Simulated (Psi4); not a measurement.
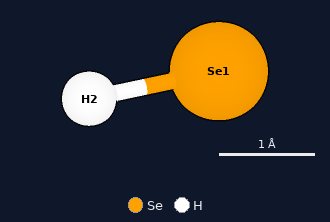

The input geometry (ball-and-stick view, seen at a tilt; atoms are numbered from 1 in the order of the input).

**Polarizability calculation of HSe**

The run: polarizability calculation of HSe, multiplicity 2, SMILES [SeH]. Method and program: PBE/def2-TZVP, UKS (Psi4 1.11).

The geometry comes from this level: PBE0-D4/def2-TZVP.

The input (run.py):
```python
import psi4

psi4.set_memory(1600000000)
psi4.set_num_threads(1)
psi4.core.set_output_file('run.log', False)

mol = psi4.geometry("""
0 2
Se    -0.624700     0.225700    -0.315900
H      0.624700    -0.225700     0.315900
units angstrom
symmetry c1
""")

psi4.set_options({
    'basis': 'def2-TZVP',
    'reference': 'uks',
    'puream': True,
    'scf_type': 'pk',
    'dft_radial_points': 99,
    'dft_spherical_points': 590,
    'maxiter': 150,
})

e, wfn = psi4.properties("pbe", properties=['dipole_polarizabilities'], molecule=mol, return_wfn=True)
print(f'pbe energy: {e:.10f} Eh')
```

Hardware: 1 thread of Intel Xeon @ 2.50GHz (Skylake/Cascade Lake), 189 GiB of memory available, shared host.

Launched with:
```bash
python run.py
```

The program's output:
```
=> Loading Basis Set <=

    Name: DEF2-TZVP
    Role: ORBITAL
    Keyword: BASIS

         ---------------------------------------------------------
                                   SCF
                              UKS Reference
                        1 Threads,   1525 MiB Core
         ---------------------------------------------------------

  ==> Geometry <==

    Molecular point group: c1
    Full point group: C_inf_v

    Geometry (in Angstrom), charge = 0, multiplicity = 2:

       Center              X                  Y                   Z               Mass
    ------------   -----------------  -----------------  -----------------  -----------------
         SE          -0.000000000000    -0.000000000000    -0.018320102514    79.916521800000
         H            0.000000000000     0.000000000000     1.452711358740     1.007825032230

  Running in c1 symmetry.

  Rotational constants: A = ************  B =      7.82727  C =      7.82727 [cm^-1]
  Rotational constants: A = ************  B = 234655.51450  C = 234655.51450 [MHz]
  Nuclear repulsion =   12.230890797834215

  Charge       = 0
  Multiplicity = 2
  Electrons    = 35
  Nalpha       = 18
  Nbeta        = 17

  ==> Algorithm <==

  SCF Algorithm Type is PK.
  DIIS enabled.
  MOM disabled.
  Fractional occupation disabled.
  Guess Type is SAD.
  Energy threshold   = 1.00e-06
  Density threshold  = 1.00e-06
  Integral threshold = 1.00e-12

  ==> Primary Basis <==

  Basis Set: DEF2-TZVP
    Blend: DEF2-TZVP
    Number of shells: 20
    Number of basis functions: 54
    Number of Cartesian functions: 61
    Spherical Harmonics?: true
    Max angular momentum: 3

  ==> DFT Potential <==

   => LibXC <=

    Version 7.1.2

   => Composite Functional: PBE <=

    PBE GGA Exchange-Correlation Functional

    Deriv               =              1
    GGA                 =           TRUE
    Meta                =          FALSE

    Exchange Hybrid     =          FALSE
    MP2 Hybrid          =          FALSE

   => Exchange Functionals <=

    1.0000     XC_GGA_X_PBE

   => Correlation Functionals <=

    1.0000     XC_GGA_C_PBE

   => LibXC Density Thresholds  <==

    XC_GGA_C_PBE:  1.00E-12
    XC_GGA_X_PBE:  1.00E-15

   => Molecular Quadrature <=

    Radial Scheme          =       TREUTLER
    Pruning Scheme         =           NONE
    Nuclear Scheme         =       TREUTLER

    Blocking Scheme        =         OCTREE
    BS radius alpha        =              1
    Pruning alpha          =              1
    Radial Points          =             99
    Spherical Points       =            590
    Total Points           =         109716
    Total Blocks           =            869
    Max Points             =            256
    Max Functions          =             54
    Weights Tolerance      =       1.00E-15

  ==> Integral Setup <==

  Using in-core PK algorithm.
   Calculation information:
      Number of atoms:                   2
      Number of AO shells:              20
      Number of primitives:             45
      Number of atomic orbitals:        61
      Number of basis functions:        54

      Integral cutoff                 1.00e-12
      Number of threads:                 1

  Performing in-core PK
  Using 2206710 doubles for integral storage.
  We computed 22155 shell quartets total.
  Whereas there are 22155 unique shell quartets.

  ==> DiskJK: Disk-Based J/K Matrices <==

    J tasked:                  Yes
    K tasked:                   No
    wK tasked:                  No
    Memory [MiB]:              989
    Schwarz Cutoff:          1E-12

  Cached 100.0% of DFT collocation blocks in 0.152 [GiB].

  Minimum eigenvalue in the overlap matrix is 1.8782611916E-02.
  Reciprocal condition number of the overlap matrix is 4.6834985280E-03.
    Using symmetric orthogonalization.

  ==> Pre-Iterations <==

  SCF Guess: Superposition of Atomic Densities via on-the-fly atomic UHF (no occupation information).

   -------------------------
    Irrep   Nso     Nmo
   -------------------------
     A         54      54
   -------------------------
    Total      54      54
   -------------------------

  ==> Iterations <==

                        Total Energy        Delta E     RMS |[F,P]|

   @UKS iter SAD: -2399.29005376610621   -2.39929e+03   0.00000e+00
   @UKS iter   1: -2400.98448328599534   -1.69443e+00   4.04229e-02 DIIS/ADIIS
   @UKS iter   2: -2400.55749534275674    4.26988e-01   5.30936e-02 DIIS/ADIIS
   @UKS iter   3: -2401.74619090482156   -1.18870e+00   2.57252e-03 DIIS/ADIIS
   @UKS iter   4: -2401.74646720719466   -2.76302e-04   1.17467e-03 DIIS/ADIIS
   @UKS iter   5: -2401.74957646044049   -3.10925e-03   6.20941e-05 DIIS
   @UKS iter   6: -2401.74958216617506   -5.70573e-06   1.70568e-05 DIIS
   @UKS iter   7: -2401.74958275159361   -5.85419e-07   1.36691e-06 DIIS
   @UKS iter   8: -2401.74958275603240   -4.43879e-09   2.78430e-07 DIIS
  Energy and wave function converged.

  ==> Post-Iterations <==

   Electrons on quadrature grid:
      Nalpha   =   18.0000000010 ; deviation = 9.637e-10
      Nbeta    =   17.0000000009 ; deviation = 9.197e-10
      Ntotal   =   35.0000000019 ; deviation = 1.883e-09

   @Spin Contamination Metric:   2.721352239E-03
   @S^2 Expected:                7.500000000E-01
   @S^2 Observed:                7.527213522E-01
   @S   Expected:                5.000000000E-01
   @S   Observed:                5.000000000E-01

    Orbital Energies [Eh]
    ---------------------

    Alpha Occupied:

       1A   -452.122649     2A    -57.433876     3A    -51.584771
       4A    -51.581939     5A    -51.578419     6A     -7.565041
       7A     -5.560151     8A     -5.553490     9A     -5.542166
      10A     -1.999406    11A     -1.998544    12A     -1.989860
      13A     -1.984590    14A     -1.983202    15A     -0.647780
      16A     -0.356783    17A     -0.267545    18A     -0.225431

    Alpha Virtual:

      19A     -0.025751    20A      0.131431    21A      0.178476
      22A      0.186782    23A      0.190099    24A      0.198707
      25A      0.209204    26A      0.214534    27A      0.218099
      28A      0.423895    29A      0.548214    30A      1.031499
      31A      1.043149    32A      1.058617    33A      1.067281
      34A      1.076372    35A      1.094292    36A      1.121405
      37A      1.235122    38A      1.237275    39A      1.241719
      40A      1.241876    41A      1.296347    42A      1.304415
      43A      1.330503    44A      1.467221    45A      1.818918
      46A      1.836337    47A      2.251906    48A      2.616737
      49A      3.307018    50A      3.316221    51A      3.317767
      52A      3.333719    53A      3.478436    54A      6.299221

    Beta Occupied:

       1A   -452.120992     2A    -57.433087     3A    -51.581615
       4A    -51.581234     5A    -51.577733     6A     -7.562716
       7A     -5.554569     8A     -5.552289     9A     -5.541038
      10A     -1.993731    11A     -1.993335    12A     -1.984906
      13A     -1.983880    14A     -1.981473    15A     -0.620240
      16A     -0.346572    17A     -0.213180

    Beta Virtual:

      18A     -0.204052    19A     -0.017344    20A      0.141999
      21A      0.201182    22A      0.204375    23A      0.209481
      24A      0.214361    25A      0.219940    26A      0.245701
      27A      0.251104    28A      0.437735    29A      0.562975
      30A      1.064252    31A      1.066628    32A      1.068441
      33A      1.103555    34A      1.108861    35A      1.125224
      36A      1.129380    37A      1.272478    38A      1.276386
      39A      1.293303    40A      1.293681    41A      1.318315
      42A      1.339145    43A      1.341961    44A      1.479648
      45A      1.836688    46A      1.838855    47A      2.253807
      48A      2.623072    49A      3.335232    50A      3.337964
      51A      3.343145    52A      3.346169    53A      3.493258
      54A      6.310057

    Final Occupation by Irrep:
              A
    DOCC [    17 ]
    SOCC [     1 ]
    NA   [    18 ]
    NB   [    17 ]

  @UKS Final Energy: -2401.74958275603240

   => Energetics <=

    Nuclear Repulsion Energy =             12.2308907978342152
    One-Electron Energy =               -3367.5336157252595513
    Two-Electron Energy =                1040.6493890285637463
    DFT Exchange-Correlation Energy =     -87.0962468571704989
    Empirical Dispersion Energy =           0.0000000000000000
    VV10 Nonlocal Energy =                  0.0000000000000000
    Total Energy =                      -2401.7495827560323960

  UHF NO Occupations:
  HONO-2 :   16  A 1.9996990
  HONO-1 :   17  A 1.9991573
  HONO-0 :   18  A 1.0000000
  LUNO+0 :   19  A 0.0008427
  LUNO+1 :   20  A 0.0003010
  LUNO+2 :   21  A 0.0002049
  LUNO+3 :   22  A 0.0000052

Computation Completed

Properties will be evaluated at   0.000000,   0.000000,   0.000000 [a0]

Properties computed using the PBE density matrix

 Multipole Moments:

 ------------------------------------------------------------------------------------
     Multipole            Electronic (a.u.)      Nuclear  (a.u.)        Total (a.u.)
 ------------------------------------------------------------------------------------

 L = 1.  Multiply by 2.5417464519 to convert [e a0] to [Debye]
 Dipole X            :          0.0000000            0.0000000            0.0000000
 Dipole Y            :          0.0000000            0.0000000            0.0000000
 Dipole Z            :         -1.3501556            1.5681474            0.2179918
 Magnitude           :                                                    0.2179918

 ------------------------------------------------------------------------------------

         ---------------------------------------------------------
                       CPSCF Linear Response Solver
         ---------------------------------------------------------

   ==> Requested Responses <==

    Dipole polarizabilities

   ==> Coupled-Perturbed UKS Solver <==

    Maxiter             =         100
    Convergence         =   1.000E-06
    Number of equations =           6
   -----------------------------------------------------
     Iter   Residual RMS      Max RMS  Remain  Time [s]
   -----------------------------------------------------
    Guess      2.978e+00    3.200e+00       3         2
        1      7.854e-01    8.534e-01       3         4
        2      1.888e-01    3.237e-01       3         6
        3      4.168e-02    4.730e-02       3         8
        4      3.499e-03    4.305e-03       3        10
        5      7.042e-04    9.281e-04       3        12
        6      1.319e-04    1.907e-04       3        15
        7      2.612e-05    5.057e-05       3        17
        8      3.849e-06    8.289e-06       3        19
        9      5.767e-07    1.185e-06       1        21
       10      2.340e-07    1.570e-07       0        22
   -----------------------------------------------------

    Solver has converged.

   ==> Response Properties <==

    => Dipole polarizabilities <=

              X          Y          Z
    ----- ---------- ---------- ----------
      X     21.12358    0.57672    0.00000
      Y      0.57672   19.62806    0.00000
      Z      0.00000   -0.00000   27.05826

	total time  =         29 seconds =       0.48 minutes
```

Standard output:
```
pbe energy: -2401.7495827560 Eh
```

Results in brief:

```json
{"quantity": "outcome", "value": "converged"}
{"quantity": "total energy", "value": "−2401.749583 hartree"}
{"quantity": "basis functions", "value": "54"}
{"quantity": "⟨S²⟩", "value": "0.753"}
{"quantity": "dipole moment", "value": "0.55 D"}
{"quantity": "wall time", "value": "33 s"}
{"quantity": "peak memory", "value": "0.41 GiB"}
```
